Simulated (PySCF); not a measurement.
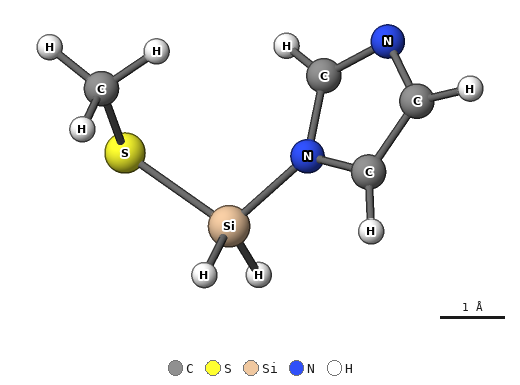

Figure 1. The structure as given in the input (ball-and-stick view, seen at a tilt).

## C$_{4}$H$_{8}$N$_{2}$SSi: spin–spin coupling calculation

System: C$_{4}$H$_{8}$N$_{2}$SSi, SMILES CS[SiH2]n1ccnc1.
Method: PBE0/ANO-RCC-VDZP indirect spin-spin coupling, non-relativistic, gas phase (PySCF 2.14.0).

The geometry comes from this level: GFN2-xTB. It belongs to a series of runs on one base structure; here: PBE0/ANO-RCC-VDZP; guess sap.

Input:
```
{"job": {"kind": "j", "xc": "PBE0", "basis": "ANO-RCC-VDZP", "scf": {"guess": "sap"}}, "charge": 0, "multiplicity": 1}
C      2.506361     0.289918     0.589372
S      1.956119    -1.435999     0.816393
Si     0.341400    -1.531535    -0.577076
N     -0.794924    -0.262574    -0.175987
C     -1.674533     0.359984    -1.032309
C     -2.380712     1.254093    -0.293714
N     -1.968298     1.205118     1.006824
C     -1.041150     0.304051     1.045648
H      2.858200     0.429727    -0.428058
H      1.689081     0.969936     0.810985
H      3.320532     0.447911     1.288410
H      0.809880    -1.229633    -1.925031
H     -0.263423    -2.837811    -0.393010
H     -1.705338     0.106335    -2.071498
H     -3.153356     1.930114    -0.599772
H     -0.507437     0.009310     1.927410
```

The first line tells a small driver script what to run in PySCF; the rest is the geometry in Å.

Hardware: 1 CPU thread, shared host.

Launch command:
```bash
OMP_NUM_THREADS=1 python <driver script> task.json out
```

What the program printed:
```
final grid: 133464 points
cycle   1  E = -850.7183170427  dE =  9.667e+01  |g| = 1.190e+01  |ddm| = 2.927e+01
cycle   2  E = -512.0872607962  dE =  3.386e+02  |g| = 1.937e+01  |ddm| = 3.971e+01
cycle   3  E = -909.7425518952  dE = -3.977e+02  |g| = 8.776e+00  |ddm| = 2.737e+01
cycle   4  E = -890.8078185484  dE =  1.893e+01  |g| = 1.094e+01  |ddm| = 1.608e+01
cycle   5  E = -937.5467139926  dE = -4.674e+01  |g| = 4.741e+00  |ddm| = 1.322e+01
cycle   6  E = -932.8886769308  dE =  4.658e+00  |g| = 6.472e+00  |ddm| = 1.451e+01
cycle   7  E = -951.6340755794  dE = -1.875e+01  |g| = 2.641e+00  |ddm| = 1.048e+01
cycle   8  E = -952.7435517491  dE = -1.109e+00  |g| = 1.813e+00  |ddm| = 4.791e+00
cycle   9  E = -953.5247728672  dE = -7.812e-01  |g| = 5.061e-01  |ddm| = 2.796e+00
cycle  10  E = -953.5659258629  dE = -4.115e-02  |g| = 3.083e-01  |ddm| = 7.811e-01
cycle  11  E = -953.5897619685  dE = -2.384e-02  |g| = 4.377e-02  |ddm| = 3.479e-01
cycle  12  E = -953.5901860449  dE = -4.241e-04  |g| = 2.317e-02  |ddm| = 6.861e-02
cycle  13  E = -953.5903154413  dE = -1.294e-04  |g| = 5.117e-03  |ddm| = 2.555e-02
cycle  14  E = -953.5903210737  dE = -5.632e-06  |g| = 2.656e-03  |ddm| = 8.041e-03
cycle  15  E = -953.5903226425  dE = -1.569e-06  |g| = 6.428e-04  |ddm| = 2.871e-03
cycle  16  E = -953.5903227502  dE = -1.077e-07  |g| = 1.417e-04  |ddm| = 8.480e-04
cycle  17  E = -953.5903227557  dE = -5.559e-09  |g| = 3.926e-05  |ddm| = 2.291e-04
cycle  18  E = -953.5903227562  dE = -4.618e-10  |g| = 1.165e-05  |ddm| = 5.891e-05
converged SCF energy = -953.5903227562

Indirect spin-spin couplings (Hz)
  i      j    bonds     total        FC       PSO       DSO        SD
  0 C    1 S    1    -12.766   -14.471     1.670     0.036         -
  0 C    2 Si   2      2.932     2.684     0.196    -0.006     0.057
  0 C    3 N    3     -0.247    -0.266     0.037    -0.020     0.002
  0 C    7 C    4      0.412     0.385    -0.025     0.052         -
  0 C    8 H    1    119.958   118.509     0.714     0.736         -
  0 C    9 H    1    125.865   124.464     0.619     0.782         -
  0 C   10 H    1    117.630   116.182     0.747     0.701         -
  0 C   11 H    3      1.759     1.720    -0.011     0.049         -
  0 C   12 H    3      5.219     5.561     0.092    -0.433         -
  0 C   15 H    5      0.590     0.490    -0.121     0.221         -
  1 S    2 Si   1     30.058    26.339     4.957    -0.020    -1.218
  1 S    3 N    2     -0.502    -0.408    -0.012    -0.002    -0.080
  1 S    4 C    3     -0.415    -0.345    -0.052    -0.018         -
  1 S    7 C    3      0.953     1.079    -0.138     0.012         -
  1 S    8 H    2     -0.754    -0.849     0.135    -0.040         -
  1 S    9 H    2     -0.560    -0.728     0.197    -0.030         -
  1 S   10 H    2      7.681     7.318     0.396    -0.034         -
  1 S   11 H    2      1.412     1.674    -0.206    -0.055         -
  1 S   12 H    2     14.631    14.773    -0.105    -0.036         -
  2 Si   3 N    1     19.044    20.112    -1.616     0.069     0.479
  2 Si   4 C    2     -6.463    -6.539     0.053     0.006     0.017
  2 Si   5 C    3     -9.414    -9.168    -0.208     0.056    -0.094
  2 Si   6 N    3      0.351     0.097     0.183    -0.026     0.096
  2 Si   7 C    2     -4.366    -4.318     0.003    -0.000    -0.050
  2 Si   8 H    3     -2.403    -2.525     0.121    -0.066     0.067
  2 Si   9 H    3     -3.374    -3.527     0.167    -0.070     0.057
  2 Si  10 H    3    -14.401   -14.528    -0.139     0.290    -0.025
  2 Si  11 H    1   -353.230  -353.397     1.075    -0.394    -0.513
  2 Si  12 H    1   -369.326  -369.389     1.010    -0.377    -0.570
  2 Si  13 H    3     -1.726    -1.844     0.130    -0.047     0.035
  2 Si  14 H    4     -0.784    -0.826    -0.177     0.249    -0.030
  2 Si  15 H    3     -0.207    -0.294     0.100    -0.036     0.022
  3 N    4 C    1    -39.655   -42.357     2.878    -0.139    -0.036
  3 N    5 C    2     -7.994    -7.742     0.073    -0.014    -0.311
  3 N    6 N    2     -1.121    -0.493    -0.700    -0.001     0.073
  3 N    7 C    1    -34.233   -37.295     3.472    -0.150    -0.260
  3 N    9 H    4     -0.309    -0.200     0.075    -0.196     0.013
  3 N   11 H    2     -6.975    -7.069     0.103    -0.015     0.006
  3 N   12 H    2     -4.720    -4.813     0.066     0.022     0.006
  3 N   13 H    2     -7.866    -8.278     0.362     0.056    -0.006
  3 N   14 H    3     -3.142    -3.241    -0.095     0.214    -0.020
  3 N   15 H    2    -11.639   -12.114     0.446     0.043    -0.014
  4 C    5 C    1    237.575   244.542    -7.246     0.279         -
  4 C    6 N    2      0.265    -0.404     0.265     0.010     0.395
  4 C    7 C    2      4.199     4.363    -0.183     0.020         -
  4 C    9 H    5      0.175     0.129    -0.017     0.063         -
  4 C   11 H    3      1.079     1.062    -0.120     0.137         -
  4 C   12 H    3      0.068     0.187     0.033    -0.152         -
  4 C   13 H    1    175.917   174.622     0.201     1.094         -
  4 C   14 H    2     23.687    24.876    -0.759    -0.429         -
  4 C   15 H    3      2.571     2.911     0.268    -0.607         -
  5 C    6 N    1    -23.884   -27.401     3.967    -0.101    -0.349
  5 C    7 C    2     -7.886    -7.925     0.041    -0.001         -
  5 C   12 H    4      0.180     0.283     0.144    -0.246         -
  5 C   13 H    2     16.378    17.626    -0.798    -0.450         -
  5 C   14 H    1    177.713   176.647     0.066     1.000         -
  5 C   15 H    3     12.721    13.049     0.321    -0.650         -
  6 N    7 C    1    -44.170   -48.639     5.685    -0.105    -1.112
  6 N   13 H    3     -1.710    -2.015     0.015     0.256     0.033
  6 N   14 H    2    -12.650   -13.408     0.640     0.138    -0.021
  6 N   15 H    2    -15.930   -16.734     0.697     0.169    -0.062
  7 C    9 H    5      0.212    -0.034    -0.364     0.610         -
  7 C   11 H    3      2.111     2.319     0.140    -0.348         -
  7 C   12 H    3      0.102     0.207     0.011    -0.116         -
  7 C   13 H    3      6.897     7.171     0.326    -0.600         -
  7 C   14 H    3     13.966    14.228     0.396    -0.658         -
  7 C   15 H    1    197.093   195.983    -0.177     1.288         -
  8 H    9 H    2    -15.918   -15.913     2.316    -2.322         -
  8 H   10 H    2    -18.626   -18.547     2.457    -2.536         -
  8 H   11 H    4      1.110     0.469    -0.683     1.324         -
  8 H   12 H    4     -1.569    -0.515     0.450    -1.504         -
  8 H   15 H    6     -0.166    -0.022     0.447    -0.591         -
  9 H   10 H    2    -18.530   -18.486     2.348    -2.392         -
  9 H   12 H    4     -1.518    -0.491     0.454    -1.480         -
  9 H   15 H    6      0.653    -0.177    -1.442     2.272         -
 10 H   11 H    4     -0.904    -0.492     0.702    -1.114         -
 10 H   12 H    4      1.911     2.820     0.722    -1.631         -
 10 H   13 H    6     -0.275     0.021     0.631    -0.927         -
 10 H   14 H    7     -0.222    -0.008     0.565    -0.779         -
 11 H   12 H    2     15.134    16.905     0.512    -2.283         -
 11 H   13 H    4      0.501    -0.178    -0.662     1.341         -
 11 H   14 H    5     -0.335    -0.114     0.656    -0.877         -
 11 H   15 H    4     -1.206    -0.332     0.675    -1.550         -
 12 H   13 H    4     -0.335    -0.121     0.157    -0.371         -
 12 H   14 H    5     -0.482    -0.135     0.695    -1.041         -
 12 H   15 H    4     -0.447    -0.266     0.116    -0.298         -
 13 H   14 H    3      1.509     1.858     0.851    -1.200         -
 13 H   15 H    4      1.102     1.706     1.716    -2.320         -
 14 H   15 H    4     -0.525     0.083     1.715    -2.323         -
```

Key numbers:

```tsv
quantity	value
outcome	converged
total energy	−953.590323 hartree
HOMO	−6.69 eV
LUMO	−0.07 eV
dipole moment	2.98 D
wall time	66 s
peak memory	0.85 GiB
```

Settings noted for this run: PBE0/ANO-RCC-VDZP; guess sap.

Hardware: one thread of Intel Xeon Platinum 8488C. The machine was shared with other jobs.
